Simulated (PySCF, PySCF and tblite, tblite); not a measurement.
# C6H10S2: a path driven as rotation about a bond, and NMR exchange, part 2 of 2

PySCF and tblite. Atoms count from 0.

## 9. Kinetics and line shapes

The job: settings as JSON, then the geometry in Å.

```
{"job": {"smiles": "C1SCC(C2CC2)S1", "charge": 0, "mult": 1, "motion": "rotation", "what": "crowded single bond", "atoms": [3, 4], "drives": [{"terms": [["t", [2, 3, 4, 5], 0.1111111111111111], ["t", [2, 3, 4, 6], 0.1111111111111111], ["t", [2, 3, 4, 13], 0.1111111111111111], ["t", [7, 3, 4, 5], 0.1111111111111111], ["t", [7, 3, 4, 6], 0.1111111111111111], ["t", [7, 3, 4, 13], 0.1111111111111111], ["t", [12, 3, 4, 5], 0.1111111111111111], ["t", [12, 3, 4, 6], 0.1111111111111111], ["t", [12, 3, 4, 13], 0.1111111111111111]], "by": 120, "n": 8}], "study": "path", "level": {"kind": "nmr", "xc": "revPBE", "basis": "pcSseg-1"}, "fields": [60, 300, 600], "first": 4, "seed": 570, "kind": "path"}, "charge": 0, "multiplicity": 1}
C     -2.423035    -0.532377    -0.625756
S     -2.386198     0.505625     0.881653
C     -0.935756     1.505928     0.408243
C     -0.023128     0.654292    -0.454163
C      0.678945    -0.425427     0.320913
C      1.839935    -1.142783    -0.297329
C      2.072311    -0.178382     0.822951
S     -1.107497    -0.035614    -1.766217
H     -2.289745    -1.571883    -0.329226
H     -3.377989    -0.404674    -1.131324
H     -0.447064     1.815094     1.331065
H     -1.289905     2.382197    -0.136320
H      0.699282     1.281078    -0.982166
H      0.018895    -1.001337     0.958325
H      2.136115    -0.850238    -1.293301
H      1.951336    -2.198278    -0.104004
H      2.340671    -0.566804     1.793241
H      2.534068     0.769899     0.591757
```

The program printed:

```text
stationary points (kcal/mol above the start)
  n  kind          group   xTB      DFT    lowest mode
  0  minimum      C1       0.00     0.00      40.7
  1  saddle       C1       3.20     4.22     -72.8
  2  minimum      C1       1.38     1.31      82.7

GFN2-xTB energies: T/K, barrier G, reaction G (kcal/mol), k forward, k back (1/s)
 150.00     3.53     1.83   2.26e+07   1.03e+10
 200.00     3.68     1.88   4.01e+08   4.57e+10
 250.00     3.84     1.93    2.3e+09   1.12e+11
 298.15     4.00     1.97   7.22e+09   2.01e+11
 350.00     4.19     2.01   1.76e+10   3.16e+11
 400.00     4.38     2.04   3.38e+10   4.37e+11
 500.00     4.77     2.08   8.54e+10   6.93e+11

revPBE/pcSseg-1 + D3(BJ) energies: T/K, barrier G, reaction G (kcal/mol), k forward, k back (1/s)
 150.00     4.55     1.76   7.28e+05   2.64e+08
 200.00     4.70     1.81   3.05e+07   2.92e+09
 250.00     4.86     1.86   2.93e+08   1.24e+10
 298.15     5.03     1.90   1.28e+09   3.17e+10
 350.00     5.21     1.94   4.04e+09   6.55e+10
 400.00     5.40     1.97   9.31e+09    1.1e+11
 500.00     5.80     2.01   3.05e+10    2.3e+11
```

Barriers by level (kcal/mol; entropies in cal/(mol K)). Zero-point and thermal terms come from xTB in every row. ΔG‡ leaves symmetry out; the rate counts one path; effective ΔG‡, where given, is the barrier that would give that rate by Eyring's equation alone:

| level | ΔE‡ | with zero-point | ΔH‡ | ΔS‡ | ΔG‡ (298 K) | ΔE of reaction | k at 298 K (1/s) | effective ΔG‡ |
| --- | --- | --- | --- | --- | --- | --- | --- | --- |
| GFN2-xTB | 3.20 | 3.26 | 2.63 | -4.6 | 4.00 | 1.38 | 7.2e+09 | 4.00 |
| revPBE/pcSseg-1 + D3(BJ) | 4.22 | 4.28 | 3.66 | -4.6 | 5.03 | 1.31 | 1.3e+09 | 5.03 |

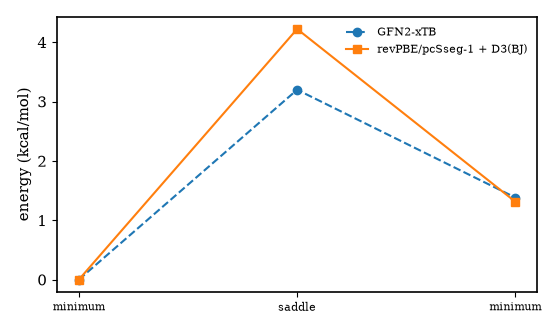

The xTB stationary points, at both levels.

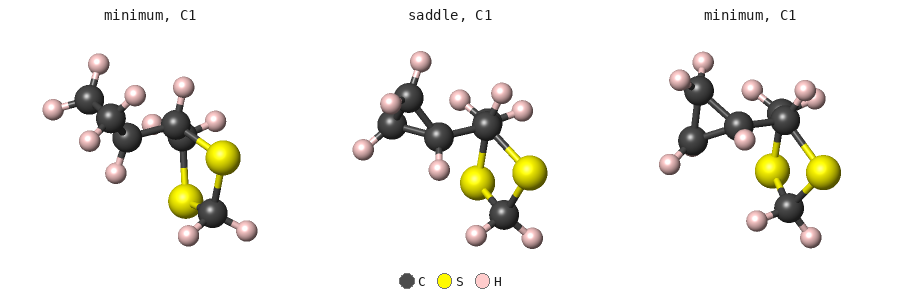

The stationary points in order.

Sites that the driver pairs across this motion, and where their lines would merge (no couplings; faster rotations or exchange between molecules can average them sooner):

| nucleus | sites: shielding (ppm) | proton frequency (MHz) | spread (Hz) | coalescence (K) | lines at 298 K |
| --- | --- | --- | --- | --- | --- |
| ¹³C | C3: 112.1; C3 (end): 120.9 | 600 | 1325 | not given | – |
| ¹³C | C2: 131.8; C2 (end): 140.4 | 600 | 1297 | not given | – |
| ¹³C | C6: 169.9; C6 (end): 175.9 | 600 | 908 | not given | – |
| ¹H | H12: 29.16; H12 (end): 27.66 | 600 | 899 | not given | – |
| ¹³C | C5: 173.5; C5 (end): 178.7 | 600 | 789 | not given | – |
| ¹³C | C0: 139.8; C0 (end): 135.6 | 600 | 636 | not given | – |
| ¹H | H17: 31.44; H17 (end): 30.57 | 600 | 521 | not given | – |
| ¹H | H10: 28.46; H10 (end): 29.20 | 600 | 441 | not given | – |

A dash: the driver gave no coalescence for this row (it judged the minor form too scarce).

Rows that set an atom against itself at the end compare its shielding in the two forms.

## 10. Shieldings, start: HSE06/pcSseg-1

The job: settings as JSON, then the geometry in Å.

```
{"job": {"kind": "nmr", "xc": "HSE06", "basis": "pcSseg-1", "pop": false}, "charge": 0, "multiplicity": 1}
C     -2.423035    -0.532377    -0.625756
S     -2.386198     0.505625     0.881653
C     -0.935756     1.505928     0.408243
C     -0.023128     0.654292    -0.454163
C      0.678945    -0.425427     0.320913
C      1.839935    -1.142783    -0.297329
C      2.072311    -0.178382     0.822951
S     -1.107497    -0.035614    -1.766217
H     -2.289745    -1.571883    -0.329226
H     -3.377989    -0.404674    -1.131324
H     -0.447064     1.815094     1.331065
H     -1.289905     2.382197    -0.136320
H      0.699282     1.281078    -0.982166
H      0.018895    -1.001337     0.958325
H      2.136115    -0.850238    -1.293301
H      1.951336    -2.198278    -0.104004
H      2.340671    -0.566804     1.793241
H      2.534068     0.769899     0.591757
```

The program printed:

```text
coarse grid: 15968 points
cycle   1  E = -1030.3430960782  dE =  1.077e+00  |g| = 3.383e-01  |ddm| = 4.009e+00
cycle   2  E = -1030.3414046429  dE =  1.691e-03  |g| = 3.688e-01  |ddm| = 7.235e-01
cycle   3  E = -1030.3766760119  dE = -3.527e-02  |g| = 4.950e-02  |ddm| = 3.895e-01
cycle   4  E = -1030.3772017709  dE = -5.258e-04  |g| = 2.226e-02  |ddm| = 1.062e-01
cycle   5  E = -1030.3773141680  dE = -1.124e-04  |g| = 8.152e-03  |ddm| = 4.040e-02
cycle   6  E = -1030.3773303663  dE = -1.620e-05  |g| = 2.549e-03  |ddm| = 1.073e-02
cycle   7  E = -1030.3773318686  dE = -1.502e-06  |g| = 5.087e-04  |ddm| = 3.115e-03
final grid: 144464 points
cycle   8  E = -1030.4375236879  dE = -5.562e-05  |g| = 7.802e-03  |ddm| = 3.606e-02
cycle   9  E = -1030.4375097052  dE =  1.398e-05  |g| = 1.027e-02  |ddm| = 1.641e-02
cycle  10  E = -1030.4375363438  dE = -2.664e-05  |g| = 1.258e-03  |ddm| = 1.182e-02
cycle  11  E = -1030.4375367211  dE = -3.773e-07  |g| = 5.389e-04  |ddm| = 2.253e-03
cycle  12  E = -1030.4375367721  dE = -5.100e-08  |g| = 6.638e-05  |ddm| = 5.436e-04
cycle  13  E = -1030.4375367915  dE = -1.938e-08  |g| = 3.475e-05  |ddm| = 1.128e-04
cycle  14  E = -1030.4375367918  dE = -2.915e-10  |g| = 1.013e-05  |ddm| = 4.577e-05
converged SCF energy = -1030.4375367918

GIAO shielding tensors (ppm)
atom      isotropic    diamagn.    paramagn.     s11        s22        s33       span
  0 C      146.180     252.649    -106.468     99.908    161.762    176.871     76.962
  1 S      480.795    1055.088    -574.293    204.429    475.355    762.600    558.171
  2 C      137.029     247.669    -110.641    102.179    142.450    166.458     64.279
  3 C      118.539     246.365    -127.826     94.812    120.696    140.109     45.297
  4 C      169.129     246.677     -77.548    129.491    164.429    213.467     83.976
  5 C      178.213     252.122     -73.909    148.944    176.265    209.429     60.485
  6 C      174.649     253.187     -78.538    147.214    174.094    202.638     55.424
  7 S      406.821    1055.937    -649.115    218.420    336.270    665.774    447.354
  8 H       27.644      30.743      -3.099     21.671     25.273     35.987     14.316
  9 H       27.761      29.066      -1.305     21.245     25.274     36.765     15.520
 10 H       28.569      29.920      -1.351     23.045     26.808     35.855     12.810
 11 H       28.322      29.556      -1.234     21.729     26.274     36.965     15.236
 12 H       29.292      32.012      -2.720     24.781     28.526     34.569      9.787
 13 H       30.413      30.902      -0.490     22.137     32.604     36.497     14.360
 14 H       31.480      31.184       0.296     26.273     29.110     39.058     12.785
 15 H       31.117      30.263       0.854     25.606     26.408     41.337     15.732
 16 H       31.031      30.329       0.702     25.391     26.217     41.484     16.093
 17 H       31.416      31.355       0.061     26.058     29.007     39.182     13.124
```

It took 45 s on 1 thread of INTEL XEON PLATINUM 8581C at 2.30GHz, shared host; peak memory 1.1 GiB.

In short: HOMO -6.01 eV, LUMO -0.29 eV; dipole 1.37 D.

## 11. Single-point energy, saddle of leg 1: HSE06/pcSseg-1

The job: settings as JSON, then the geometry in Å.

```
{"job": {"kind": "sp", "xc": "HSE06", "basis": "pcSseg-1", "pop": false}, "charge": 0, "multiplicity": 1}
C     -2.477981    -0.396759    -0.106899
S     -1.924171     0.881118     1.080277
C     -0.591009     1.549750     0.030164
C     -0.070496     0.434822    -0.858936
C      0.685094    -0.680860    -0.161065
C      2.185113    -0.693902    -0.154824
C      1.435938    -0.482589     1.122832
S     -1.574281    -0.228097    -1.666372
H     -2.289999    -1.375555     0.332882
H     -3.538979    -0.271459    -0.310186
H      0.170382     1.957413     0.691016
H     -1.009531     2.354661    -0.576430
H      0.528457     0.862880    -1.668076
H      0.208158    -1.646935    -0.277502
H      2.695894     0.155329    -0.584125
H      2.694295    -1.631788    -0.314215
H      1.408996    -1.283527     1.845975
H      1.464120     0.495497     1.575483
```

The program printed:

```text
coarse grid: 15968 points
cycle   1  E = -1030.3348001540  dE =  1.082e+00  |g| = 3.394e-01  |ddm| = 4.018e+00
cycle   2  E = -1030.3325254413  dE =  2.275e-03  |g| = 3.734e-01  |ddm| = 7.336e-01
cycle   3  E = -1030.3686233707  dE = -3.610e-02  |g| = 5.000e-02  |ddm| = 3.949e-01
cycle   4  E = -1030.3691545765  dE = -5.312e-04  |g| = 2.201e-02  |ddm| = 1.050e-01
cycle   5  E = -1030.3692634201  dE = -1.088e-04  |g| = 8.131e-03  |ddm| = 4.043e-02
cycle   6  E = -1030.3692789139  dE = -1.549e-05  |g| = 2.553e-03  |ddm| = 1.087e-02
cycle   7  E = -1030.3692804566  dE = -1.543e-06  |g| = 4.803e-04  |ddm| = 3.286e-03
final grid: 144464 points
cycle   8  E = -1030.4303298820  dE = -5.617e-05  |g| = 7.985e-03  |ddm| = 3.745e-02
cycle   9  E = -1030.4303152274  dE =  1.465e-05  |g| = 1.060e-02  |ddm| = 1.728e-02
cycle  10  E = -1030.4303433528  dE = -2.813e-05  |g| = 1.250e-03  |ddm| = 1.224e-02
cycle  11  E = -1030.4303436630  dE = -3.102e-07  |g| = 5.405e-04  |ddm| = 2.232e-03
cycle  12  E = -1030.4303437330  dE = -6.993e-08  |g| = 6.583e-05  |ddm| = 5.523e-04
cycle  13  E = -1030.4303437338  dE = -8.249e-10  |g| = 3.516e-05  |ddm| = 1.181e-04
cycle  14  E = -1030.4303437341  dE = -3.020e-10  |g| = 1.004e-05  |ddm| = 4.844e-05
converged SCF energy = -1030.4303437341
```

Wall time 27 s (1 thread of INTEL XEON PLATINUM 8581C at 2.30GHz, shared host); peak memory 0.73 GiB.

This run: HOMO -6.02 eV, LUMO -0.31 eV; dipole 1.38 D.

## 12. Shieldings, end: HSE06/pcSseg-1

The job: settings as JSON, then the geometry in Å.

```
{"job": {"kind": "nmr", "xc": "HSE06", "basis": "pcSseg-1", "pop": false}, "charge": 0, "multiplicity": 1}
C     -2.309560    -0.293885     0.240239
S     -1.699523     1.254830     0.989822
C     -0.381726     1.572700    -0.245795
C     -0.114318     0.325150    -1.067478
C      0.750813    -0.734694    -0.424042
C      2.100835    -0.397552     0.139693
C      0.991283    -0.820626     1.052509
S     -1.766611    -0.361404    -1.477577
H     -1.903622    -1.141382     0.790897
H     -3.395830    -0.297855     0.270908
H      0.501179     1.908078     0.295082
H     -0.737493     2.379850    -0.886987
H      0.319480     0.608655    -2.031906
H      0.678419    -1.676105    -0.958085
H      2.408717     0.637011     0.151967
H      2.912833    -1.084057    -0.043961
H      1.040054    -1.803149     1.498170
H      0.552381    -0.078436     1.700976
```

The program printed:

```text
coarse grid: 15968 points
cycle   1  E = -1030.3390439864  dE =  1.085e+00  |g| = 3.363e-01  |ddm| = 4.012e+00
cycle   2  E = -1030.3367353035  dE =  2.309e-03  |g| = 3.710e-01  |ddm| = 7.263e-01
cycle   3  E = -1030.3720885368  dE = -3.535e-02  |g| = 5.191e-02  |ddm| = 3.930e-01
cycle   4  E = -1030.3726689429  dE = -5.804e-04  |g| = 2.111e-02  |ddm| = 1.066e-01
cycle   5  E = -1030.3727695258  dE = -1.006e-04  |g| = 7.638e-03  |ddm| = 3.972e-02
cycle   6  E = -1030.3727835889  dE = -1.406e-05  |g| = 2.537e-03  |ddm| = 1.010e-02
cycle   7  E = -1030.3727843844  dE = -7.955e-07  |g| = 5.292e-04  |ddm| = 3.429e-03
final grid: 144464 points
cycle   8  E = -1030.4342843475  dE = -7.283e-05  |g| = 7.845e-03  |ddm| = 4.395e-02
cycle   9  E = -1030.4342706996  dE =  1.365e-05  |g| = 1.032e-02  |ddm| = 1.642e-02
cycle  10  E = -1030.4342972125  dE = -2.651e-05  |g| = 1.363e-03  |ddm| = 1.167e-02
cycle  11  E = -1030.4342976337  dE = -4.213e-07  |g| = 4.938e-04  |ddm| = 2.445e-03
cycle  12  E = -1030.4342977028  dE = -6.903e-08  |g| = 9.171e-05  |ddm| = 5.575e-04
cycle  13  E = -1030.4342977047  dE = -1.880e-09  |g| = 3.428e-05  |ddm| = 1.525e-04
cycle  14  E = -1030.4342977049  dE = -2.819e-10  |g| = 1.270e-05  |ddm| = 5.520e-05
converged SCF energy = -1030.4342977049

GIAO shielding tensors (ppm)
atom      isotropic    diamagn.    paramagn.     s11        s22        s33       span
  0 C      142.048     252.546    -110.498     98.131    155.086    172.927     74.797
  1 S      437.226    1054.957    -617.731    181.678    445.667    684.333    502.655
  2 C      145.698     248.762    -103.064    102.987    165.952    168.154     65.168
  3 C      127.420     245.396    -117.976    100.442    132.621    149.197     48.754
  4 C      168.078     248.104     -80.026    129.568    151.907    222.758     93.190
  5 C      183.498     253.660     -70.162    157.007    173.597    219.890     62.883
  6 C      180.812     249.741     -68.929    153.390    178.884    210.161     56.772
  7 S      368.935    1055.477    -686.542    188.277    317.950    600.578    412.300
  8 H       27.451      30.840      -3.389     22.904     24.543     34.906     12.002
  9 H       27.852      29.010      -1.158     21.904     25.127     36.524     14.620
 10 H       29.349      30.715      -1.367     24.153     28.428     35.466     11.313
 11 H       28.551      29.377      -0.827     21.440     26.296     37.916     16.476
 12 H       27.817      30.245      -2.428     22.623     25.957     34.871     12.248
 13 H       30.675      31.229      -0.553     22.477     29.622     39.927     17.450
 14 H       31.792      31.469       0.324     24.846     30.894     39.638     14.792
 15 H       31.347      30.103       1.244     24.808     26.544     42.690     17.881
 16 H       31.313      29.804       1.509     25.711     26.176     42.052     16.340
 17 H       30.564      30.040       0.523     23.238     30.497     37.957     14.719
```

It took 46 s on 1 thread of INTEL XEON PLATINUM 8581C at 2.30GHz, shared host; peak memory 1.1 GiB.

In short: HOMO -6.07 eV, LUMO -0.30 eV; dipole 1.59 D.

## 13. Second level: HSE06/pcSseg-1 + D3(BJ)

The job: settings as JSON, then the geometry in Å.

```
{"job": {"smiles": "C1SCC(C2CC2)S1", "charge": 0, "mult": 1, "motion": "rotation", "what": "crowded single bond", "atoms": [3, 4], "drives": [{"terms": [["t", [2, 3, 4, 5], 0.1111111111111111], ["t", [2, 3, 4, 6], 0.1111111111111111], ["t", [2, 3, 4, 13], 0.1111111111111111], ["t", [7, 3, 4, 5], 0.1111111111111111], ["t", [7, 3, 4, 6], 0.1111111111111111], ["t", [7, 3, 4, 13], 0.1111111111111111], ["t", [12, 3, 4, 5], 0.1111111111111111], ["t", [12, 3, 4, 6], 0.1111111111111111], ["t", [12, 3, 4, 13], 0.1111111111111111]], "by": 120, "n": 8}], "study": "path", "level": {"kind": "nmr", "xc": "HSE06", "basis": "pcSseg-1", "wide": true}, "fields": [60, 300, 600], "first": 4, "seed": 570, "kind": "pathvar"}, "charge": 0, "multiplicity": 1}
C     -2.423035    -0.532377    -0.625756
S     -2.386198     0.505625     0.881653
C     -0.935756     1.505928     0.408243
C     -0.023128     0.654292    -0.454163
C      0.678945    -0.425427     0.320913
C      1.839935    -1.142783    -0.297329
C      2.072311    -0.178382     0.822951
S     -1.107497    -0.035614    -1.766217
H     -2.289745    -1.571883    -0.329226
H     -3.377989    -0.404674    -1.131324
H     -0.447064     1.815094     1.331065
H     -1.289905     2.382197    -0.136320
H      0.699282     1.281078    -0.982166
H      0.018895    -1.001337     0.958325
H      2.136115    -0.850238    -1.293301
H      1.951336    -2.198278    -0.104004
H      2.340671    -0.566804     1.793241
H      2.534068     0.769899     0.591757
```

The program printed:

```text
stationary points (kcal/mol above the start)
  n  kind          group   xTB      DFT    lowest mode
  0  minimum      C1       0.00     0.00      40.7
  1  saddle       C1       3.20     4.33     -72.8
  2  minimum      C1       1.38     1.57      82.7

GFN2-xTB energies: T/K, barrier G, reaction G (kcal/mol), k forward, k back (1/s)
 150.00     3.53     1.83   2.26e+07   1.03e+10
 200.00     3.68     1.88   4.01e+08   4.57e+10
 250.00     3.84     1.93    2.3e+09   1.12e+11
 298.15     4.00     1.97   7.22e+09   2.01e+11
 350.00     4.19     2.01   1.76e+10   3.16e+11
 400.00     4.38     2.04   3.38e+10   4.37e+11
 500.00     4.77     2.08   8.54e+10   6.93e+11

revPBE/pcSseg-1 + D3(BJ) energies: T/K, barrier G, reaction G (kcal/mol), k forward, k back (1/s)
 150.00     4.55     1.76   7.28e+05   2.64e+08
 200.00     4.70     1.81   3.05e+07   2.92e+09
 250.00     4.86     1.86   2.93e+08   1.24e+10
 298.15     5.03     1.90   1.28e+09   3.17e+10
 350.00     5.21     1.94   4.04e+09   6.55e+10
 400.00     5.40     1.97   9.31e+09    1.1e+11
 500.00     5.80     2.01   3.05e+10    2.3e+11

HSE06/pcSseg-1 + D3(BJ) energies: T/K, barrier G, reaction G (kcal/mol), k forward, k back (1/s)
 150.00     4.66     2.01   5.04e+05   4.29e+08
 200.00     4.81     2.07   2.32e+07    4.2e+09
 250.00     4.97     2.11   2.35e+08   1.66e+10
 298.15     5.14     2.15   1.07e+09   4.05e+10
 350.00     5.32     2.19   3.46e+09   8.07e+10
 400.00     5.51     2.22   8.12e+09   1.33e+11
 500.00     5.91     2.26   2.73e+10   2.67e+11
```

Barriers by level (kcal/mol; entropies in cal/(mol K)). Zero-point and thermal terms come from xTB in every row. ΔG‡ leaves symmetry out; the rate counts one path; effective ΔG‡, where given, is the barrier that would give that rate by Eyring's equation alone:

| level | ΔE‡ | with zero-point | ΔH‡ | ΔS‡ | ΔG‡ (298 K) | ΔE of reaction | k at 298 K (1/s) | effective ΔG‡ |
| --- | --- | --- | --- | --- | --- | --- | --- | --- |
| GFN2-xTB | 3.20 | 3.26 | 2.63 | -4.6 | 4.00 | 1.38 | 7.2e+09 | 4.00 |
| revPBE/pcSseg-1 + D3(BJ) | 4.22 | 4.28 | 3.66 | -4.6 | 5.03 | 1.31 | 1.3e+09 | 5.03 |
| HSE06/pcSseg-1 + D3(BJ) | 4.33 | 4.39 | 3.76 | -4.6 | 5.14 | 1.57 | 1.1e+09 | 5.14 |

## 14. What came out

The summary covers parts 1 to 2.

```
                          quantity                             value
barrier (revPBE/pcSseg-1 + D3(BJ))  ΔE‡ 4.2, ΔG‡(298 K) 5.0 kcal/mol
                barrier (GFN2-xTB)                  ΔE‡ 3.2 kcal/mol
                     rate at 298 K                       1.3e+09 s⁻¹
                   end of the path       1.3 kcal/mol from the start
```

DFT puts the top 4.2 kcal/mol above the start (xTB: 3.2); the rate from the DFT barrier is 1.3e+09 s⁻¹ at 298 K. An error of 1.4 kcal/mol changes that rate tenfold. HSE06/pcSseg-1 + D3(BJ) moves the barrier from 4.2 to 4.3 kcal/mol.

Hardware for the timed runs behind this: one thread of Intel Xeon Platinum 8581C. The machines were shared with other jobs.
